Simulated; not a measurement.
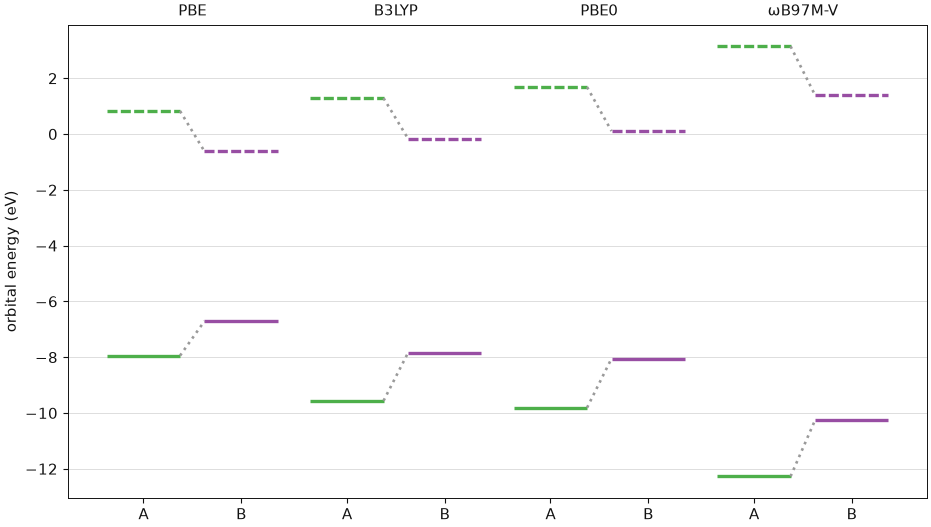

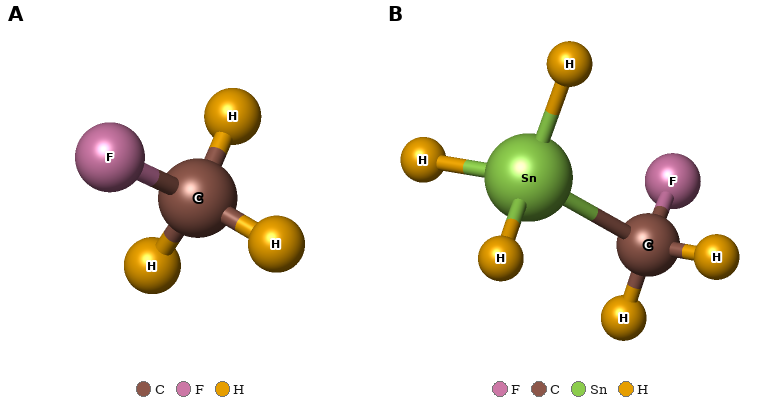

One change: A, CH₃F (SMILES CF), becomes B, CH₅FSn (SMILES F[CH2][SnH3]). H on C is replaced by SnH₃. HOMO (solid) and LUMO (dashed) computed in def2-TZVPP at PBE0-D4/def2-TZVP geometries, both minima by their frequencies, gas phase. Empty levels above zero depend strongly on the basis.

### What does the change do to HOMO and LUMO?

PBE: the HOMO rises by 1.24 eV, the LUMO falls by 1.45 eV, and the separation goes from 8.77 to 6.09 eV. B3LYP: the HOMO rises by 1.72 eV, the LUMO falls by 1.45 eV, and the separation goes from 10.85 to 7.68 eV. PBE0: the HOMO rises by 1.76 eV, the LUMO falls by 1.58 eV, and the separation goes from 11.49 to 8.16 eV. ωB97M-V: the HOMO rises by 2.01 eV, the LUMO falls by 1.75 eV, and the separation goes from 15.42 to 11.66 eV.

### Do the functionals agree on the effect?

They agree on the direction for both levels; the HOMO shift lies between 1.24 and 2.01 eV and the LUMO shift between −1.75 and −1.45 eV, while the separations themselves differ by up to 6.6 eV between functionals.

Note: core potentials past krypton; spin-orbit coupling is left out, and with Sn it can shift these values.
